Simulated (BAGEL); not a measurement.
# CH2N (SMILES [H]/[C]=N\[H]): CASPT2(11,10)/6-31G(d) (density fitting with qzvpp-jkfit, spherical functions)

What is the vertical ionisation energy of CH2N at CASPT2(11,10)/6-31G* (density fitting with qzvpp-jkfit, spherical functions)? 

The calculation is run with BAGEL 1.2.2.

5 further runs of the same task are left out: 4 that didn't finish, 1 set aside as unsound or not needed.

## (1) The structure to begin with

CH2N: 4 atoms, total charge 0, spin state doublet. As SMILES, `[H]/[C]=N\[H]`. The coordinates come from a GFN2-xTB relaxation.

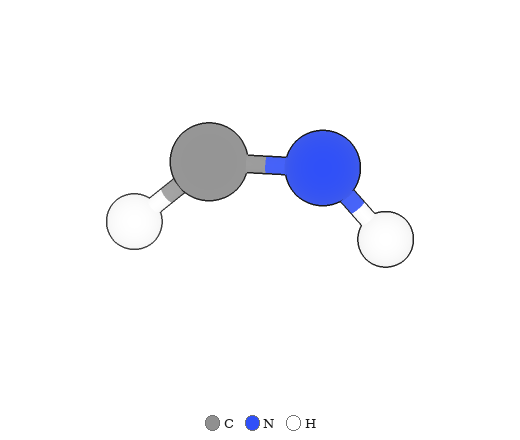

Viewed from a chosen angle; carbon grey, nitrogen blue, hydrogen white.

## (2) The energy at CASPT2(11,10)/6-31G(d) (density fitting with qzvpp-jkfit, spherical functions)

The input, caspt2.json:

```json
{ "bagel" : [

{
  "title" : "molecule",
  "basis" : "6-31gs.json",
  "df_basis" : "qzvpp-jkfit",
  "angstrom" : true,
  "geometry" : [
    { "atom" : "C", "xyz" : [    0.385180,   -0.232320,    0.515520 ] },
    { "atom" : "N", "xyz" : [    0.247250,    0.607200,   -0.344340 ] },
    { "atom" : "H", "xyz" : [   -0.141410,   -1.107130,    0.869550 ] },
    { "atom" : "H", "xyz" : [   -0.491010,    0.732250,   -1.040720 ] }
  ]
},
{
  "title" : "hf",
  "charge" : 1
},
{
  "title" : "casscf",
  "nstate" : 1,
  "nact" : 10,
  "nclosed" : 2,
  "nspin" : 1,
  "maxiter" : 200,
  "natocc" : true
},
{
  "title" : "print",
  "file" : "orbitals.molden",
  "orbitals" : true
},
{
  "title" : "smith",
  "method" : "caspt2",
  "ms" : true,
  "xms" : true,
  "sssr" : true,
  "shift" : 0.0,
  "ncore" : 2
}

]}
```

The basis set 6-31G* is read from a file made from the Basis Set Exchange's data (not shown).

Command:

```console
$ BAGEL_NUM_THREADS=1 BAGEL caspt2.json > caspt2.out
```

Log:

```text
* using 1 threads per process

  ===============================================================
  ===============================================================

  *** Geometry ***

  { "atom" : "C", "xyz" : [      0.727885,     -0.439021,      0.974192 ] },
  { "atom" : "N", "xyz" : [      0.467235,      1.147442,     -0.650708 ] },
  { "atom" : "H", "xyz" : [     -0.267226,     -2.092172,      1.643211 ] },
  { "atom" : "H", "xyz" : [     -0.927874,      1.383752,     -1.966676 ] },

  Number of auxiliary basis functions:      188

  Since a DF basis is specified, we compute 2- and 3-index integrals:
    o Being stored without compression. Storage requirement is 0.002 GB

  Number of basis functions:       32
  Number of electrons      :       15

    * METHOD: MOLECULE                             0.02

  *** RHF ***

  === Nuclear Repulsion ===
    28.4305043189

      * DIIS with orbital gradients will be used.

  === RHF iteration (6-31gs.json) ===
      0        -92.96380274          0.03957397           0.00
      1        -92.98589509          0.04021678           0.00
      2        -93.07913656          0.00351167           0.00
      3        -93.08038055          0.00064438           0.00
      4        -93.08044811          0.00031182           0.00
      5        -93.08047351          0.00016295           0.00
      6        -93.08048386          0.00008642           0.00
      7        -93.08048742          0.00002594           0.00
      8        -93.08048773          0.00001497           0.00
      9        -93.08048775          0.00000366           0.00
     10        -93.08048776          0.00000131           0.00
     11        -93.08048776          0.00000049           0.00
     12        -93.08048776          0.00000019           0.00
     13        -93.08048776          0.00000008           0.00
     14        -93.08048776          0.00000006           0.00
     15        -93.08048776          0.00000003           0.00
     16        -93.08048776          0.00000001           0.00
    * SCF iteration converged.

    * Permanent dipole moment:
           (    0.599055,     0.738472,    -0.181198) a.u.

    * METHOD: HF                                   0.05

  ---------------------------
      CASSCF calculation
  ---------------------------

    * nstate   :      1
    * nclosed  :      2
    * nact     :     10
    * nvirt    :     20
  === CASSCF iteration (6-31gs.json) ===

    * Using the second-order algorithm

      0  0       -93.43451368     2.11e-02      0.92

      1  0       -93.48707141     3.89e-03      0.94

      2  0       -93.50846737     1.77e-03      0.89

      3  0       -93.51213728     7.25e-04      0.95

      4  0       -93.51248996     3.05e-04      0.96

      5  0       -93.51255679     1.74e-04      0.95

      6  0       -93.51259381     1.41e-04      0.97

      7  0       -93.51262656     1.32e-04      0.96

      8  0       -93.51266008     1.32e-04      0.98

      9  0       -93.51269712     1.37e-04      0.99

     10  0       -93.51274062     1.47e-04      0.95

     11  0       -93.51279467     1.62e-04      0.93

     12  0       -93.51286542     1.81e-04      0.93

     13  0       -93.51296230     2.07e-04      0.93

     14  0       -93.51309910     2.37e-04      0.94

     15  0       -93.51329295     2.69e-04      0.94

     16  0       -93.51355572     2.96e-04      0.95

     17  0       -93.51387247     3.06e-04      0.97

     18  0       -93.51418383     2.92e-04      0.96

     19  0       -93.51441769     2.51e-04      0.95

     20  0       -93.51455071     1.89e-04      0.95

     21  0       -93.51461071     1.27e-04      0.95

     22  0       -93.51463369     7.84e-05      0.96

     23  0       -93.51464163     4.60e-05      0.95

     24  0       -93.51464423     2.62e-05      0.95

     25  0       -93.51464505     1.47e-05      0.96

     26  0       -93.51464530     8.21e-06      0.95

     27  0       -93.51464538     4.56e-06      0.95

     28  0       -93.51464540     2.52e-06      0.94

     29  0       -93.51464541     1.40e-06      0.96

     30  0       -93.51464541     7.71e-07      0.96

     31  0       -93.51464541     4.26e-07      1.01

     32  0       -93.51464541     2.35e-07      1.01

     33  0       -93.51464541     1.30e-07      1.01

     34  0       -93.51464541     7.17e-08      1.01

     35  0       -93.51464541     3.95e-08      1.00

     36  0       -93.51464541     2.18e-08      0.99

     37  0       -93.51464541     1.20e-08      0.94

     38  0       -93.51464541     6.64e-09      0.89

    * Second-order optimization converged. *

     guess   0:   closed 11111.....           open .....1....

  === FCI iteration ===

      0  0       -93.37858130     2.46e-03      0.04
      1  0       -93.49700739     9.95e-04      0.04
      2  0       -93.51251283     3.52e-04      0.04
      3  0       -93.51432798     1.32e-04      0.04
      4  0       -93.51460113     4.86e-05      0.04
      5  0       -93.51463754     2.05e-05      0.04
      6  0       -93.51464407     7.62e-06      0.04
      7  0       -93.51464507     3.68e-06      0.04
      8  0       -93.51464533     1.73e-06      0.04
      9  0       -93.51464540     8.12e-07      0.04
     10  0       -93.51464541     3.40e-07      0.04
     11  0       -93.51464541     1.39e-07      0.04
     12  0       -93.51464541     4.63e-08      0.04
     13  0       -93.51464541     1.55e-08      0.04
     14  0       -93.51464541     4.99e-09      0.04
     15  0       -93.51464541     1.60e-09      0.04
     16  0       -93.51464541     5.42e-10      0.04
     17  0       -93.51464541     1.93e-10      0.04
     18  0 *     -93.51464541     6.72e-11      0.04

     * ci vector, state   0, <S^2> = 0.7500
       22222a....     0.9649197562
       2222.a2...     0.1311831750
       222ab2a...    -0.0743665364

    * METHOD: CASSCF                              38.17

    * METHOD: PRINT                                0.00

  === SMITH program ===

    * freezing 2 orbitals

    * Approximate memory requirement for SMITH calulation per MPI process:
      o Storage requirement for T-amplitude, lambda, and residual is 0.00 GB
      o Storage requirement for MO integrals is 0.00 GB
    * Calculating and saving rdm4f

    * Zeroth order energy : state  0       -7.2792313179

    * CASPT2 iteration is performed using redundant basis

      ---- iteration ----

        0    -0.14864363     0.00959805      0.17
        1    -0.14992337     0.00111700      0.18
        2    -0.14995088     0.00014134      0.17
        3    -0.14995132     0.00002097      0.18
        4    -0.14995134     0.00000354      0.19
        5    -0.14995134     0.00000056      0.18

      -------------------

    * CASPT2 energy : state  0      -93.6645967532
        reference weight              0.9563345005

    * METHOD: SMITH                               13.02

  ===============================================================
```

It took 52 s on 1 thread of Arm Neoverse V2, shared host; peak memory 6.1 GiB.

## (3) The singlet cation, same level

The input, caspt2.json:

```json
{ "bagel" : [

{
  "title" : "molecule",
  "basis" : "6-31gs.json",
  "df_basis" : "qzvpp-jkfit",
  "angstrom" : true,
  "geometry" : [
    { "atom" : "C", "xyz" : [       0.385180,      -0.232320,       0.515520 ] },
    { "atom" : "N", "xyz" : [       0.247250,       0.607200,      -0.344340 ] },
    { "atom" : "H", "xyz" : [      -0.141410,      -1.107130,       0.869550 ] },
    { "atom" : "H", "xyz" : [      -0.491010,       0.732250,      -1.040720 ] }
  ]
},

{ "title" : "hf", "charge" : 1 },

{ "title" : "casscf", "nstate" : 1, "nact" : 10, "nclosed" : 2, "charge" : 1, "maxiter" : 200, "natocc" : true },

{ "title" : "print", "file" : "orbitals.molden", "orbitals" : true },

{ "title" : "smith", "method" : "caspt2", "ms" : true, "xms" : true, "sssr" : true, "shift" : 0.0, "ncore" : 2 }

]}
```

The basis set 6-31G* is read from a file made from the Basis Set Exchange's data (not shown).

Command:

```console
$ BAGEL_NUM_THREADS=1 BAGEL caspt2.json > caspt2.out
```

Log:

```text
* using 1 threads per process

  ===============================================================
  ===============================================================

  *** Geometry ***

  { "atom" : "C", "xyz" : [      0.727885,     -0.439021,      0.974192 ] },
  { "atom" : "N", "xyz" : [      0.467235,      1.147442,     -0.650708 ] },
  { "atom" : "H", "xyz" : [     -0.267226,     -2.092172,      1.643211 ] },
  { "atom" : "H", "xyz" : [     -0.927874,      1.383752,     -1.966676 ] },

  Number of auxiliary basis functions:      188

  Since a DF basis is specified, we compute 2- and 3-index integrals:
    o Being stored without compression. Storage requirement is 0.002 GB

  Number of basis functions:       32
  Number of electrons      :       15

    * METHOD: MOLECULE                             0.02

  *** RHF ***

  === Nuclear Repulsion ===
    28.4305043189

      * DIIS with orbital gradients will be used.

  === RHF iteration (6-31gs.json) ===
      0        -92.96380274          0.03957397           0.00
      1        -92.98589509          0.04021678           0.00
      2        -93.07913656          0.00351167           0.00
      3        -93.08038055          0.00064438           0.00
      4        -93.08044811          0.00031182           0.00
      5        -93.08047351          0.00016295           0.00
      6        -93.08048386          0.00008642           0.00
      7        -93.08048742          0.00002594           0.00
      8        -93.08048773          0.00001497           0.00
      9        -93.08048775          0.00000366           0.00
     10        -93.08048776          0.00000131           0.00
     11        -93.08048776          0.00000049           0.00
     12        -93.08048776          0.00000019           0.00
     13        -93.08048776          0.00000008           0.00
     14        -93.08048776          0.00000006           0.00
     15        -93.08048776          0.00000003           0.00
     16        -93.08048776          0.00000001           0.00
    * SCF iteration converged.

    * Permanent dipole moment:
           (    0.599055,     0.738472,    -0.181198) a.u.

    * METHOD: HF                                   0.05

  ---------------------------
      CASSCF calculation
  ---------------------------

    * nstate   :      1
    * nclosed  :      2
    * nact     :     10
    * nvirt    :     20
  === CASSCF iteration (6-31gs.json) ===

    * Using the second-order algorithm

      0  0       -93.17483448     1.34e-02      1.07

      1  0       -93.23408850     5.72e-03      1.19

      2  0       -93.26530273     2.10e-03      1.26

      3  0       -93.27045890     5.33e-04      1.24

      4  0       -93.27068382     1.43e-04      1.24

      5  0       -93.27069313     3.93e-05      1.24

      6  0       -93.27069377     1.24e-05      1.24

      7  0       -93.27069383     4.26e-06      1.24

      8  0       -93.27069384     1.54e-06      1.23

      9  0       -93.27069384     5.68e-07      1.22

     10  0       -93.27069384     2.12e-07      1.24

     11  0       -93.27069384     7.93e-08      1.24

     12  0       -93.27069384     2.98e-08      1.24

     13  0       -93.27069384     1.12e-08      1.24

     14  0       -93.27069384     4.21e-09      1.24

    * Second-order optimization converged. *

     guess   0:   closed 11111.....           open ..........

  === FCI iteration ===

      0  0       -93.07348790     2.57e-03      0.05
      1  0       -93.22879058     1.27e-03      0.05
      2  0       -93.26182580     5.90e-04      0.05
      3  0       -93.26865225     2.79e-04      0.05
      4  0       -93.27035164     1.20e-04      0.05
      5  0       -93.27063586     5.06e-05      0.05
      6  0       -93.27068386     2.15e-05      0.05
      7  0       -93.27069206     8.94e-06      0.05
      8  0       -93.27069351     3.83e-06      0.06
      9  0       -93.27069376     1.87e-06      0.05
     10  0       -93.27069383     7.94e-07      0.05
     11  0       -93.27069384     3.50e-07      0.05
     12  0       -93.27069384     1.39e-07      0.06
     13  0       -93.27069384     5.64e-08      0.06
     14  0       -93.27069384     2.44e-08      0.06
     15  0       -93.27069384     9.31e-09      0.06
     16  0       -93.27069384     3.62e-09      0.06
     17  0       -93.27069384     1.43e-09      0.06
     18  0       -93.27069384     5.62e-10      0.06
     19  0       -93.27069384     2.00e-10      0.06
    ** throwing out 1 trial vectors **
     20  0 *     -93.27069384     6.89e-11      0.05

     * ci vector, state   0, <S^2> = 0.0000
       22222.....    -0.9409097535
       2222.2....     0.1718661882
       222.2.2...     0.1296928561
       222abab...     0.0850234830
       222baba...     0.0850234830

    * METHOD: CASSCF                              19.62

    * METHOD: PRINT                                0.00

  === SMITH program ===

    * freezing 2 orbitals

    * Approximate memory requirement for SMITH calulation per MPI process:
      o Storage requirement for T-amplitude, lambda, and residual is 0.00 GB
      o Storage requirement for MO integrals is 0.00 GB
    * Calculating and saving rdm4f

    * Zeroth order energy : state  0      -10.4466888353

    * CASPT2 iteration is performed using redundant basis

      ---- iteration ----

        0    -0.11535099     0.00874044      0.18
        1    -0.11619962     0.00083197      0.18
        2    -0.11621166     0.00009023      0.19
        3    -0.11621177     0.00000939      0.18
        4    -0.11621177     0.00000110      0.18
        5    -0.11621177     0.00000014      0.18

      -------------------

    * CASPT2 energy : state  0      -93.3869056119
        reference weight              0.9685553030

    * METHOD: SMITH                               14.43

  ===============================================================
```

Run time: 35 s. Hardware: 1 thread of Arm Neoverse V2, shared host; peak memory 7.3 GiB.

## (4) Outcome

At CASPT2(11,10)/6-31G* (density fitting with qzvpp-jkfit, spherical functions), 2 core orbitals frozen:

```
                                          quantity         value
                        doublet CH2N: total energy  -93.66460 Eh
                      singlet cation: total energy  -93.38691 Eh
vertical ionisation energy (to the singlet cation)      7.556 eV
```

**Reading.** The vertical ionisation energy comes to 7.56 eV (174 kcal/mol). Only the singlet of the ionised species was computed; a triplet could lie lower.
